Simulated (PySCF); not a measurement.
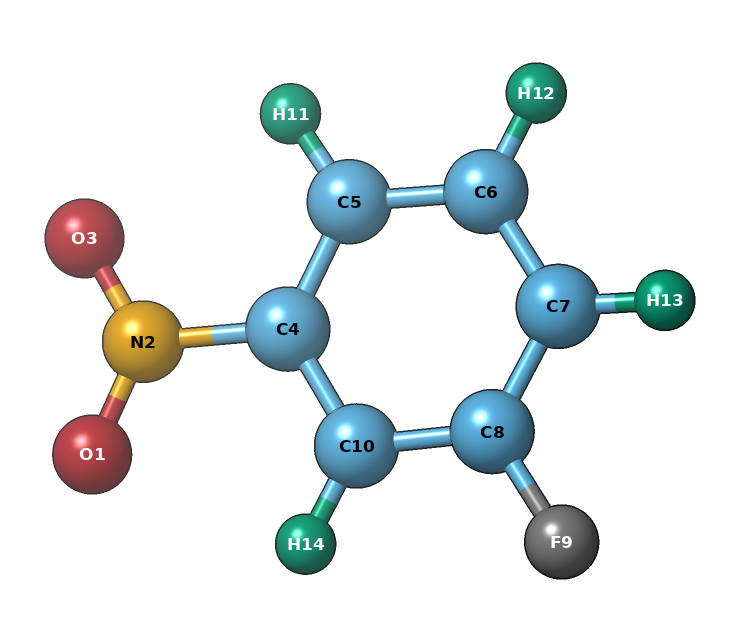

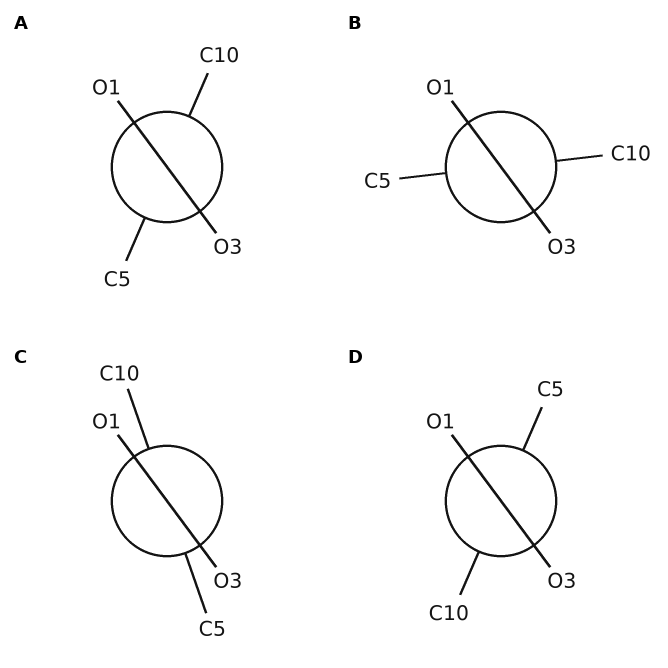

Atoms fade into the background with distance from the viewer. Bonds that would overlap in a projection are set slightly apart. Computed geometry: PBE0-D3(BJ)/def2-TZVP optimisation. No frequency run is at hand to confirm it as a minimum.

Question: Which Newman projection shows the view along N2–C4, with N2 in front?

Answer: C. The torsion angle O1–N2–C4–C5 is 180°, antiperiplanar (anti).

Time and hardware: the PBE0-D3(BJ)/def2-TZVP geometry optimisation behind this needed 12 min of wall time on 2 threads of Intel Xeon at 2.7 GHz. Shared host.
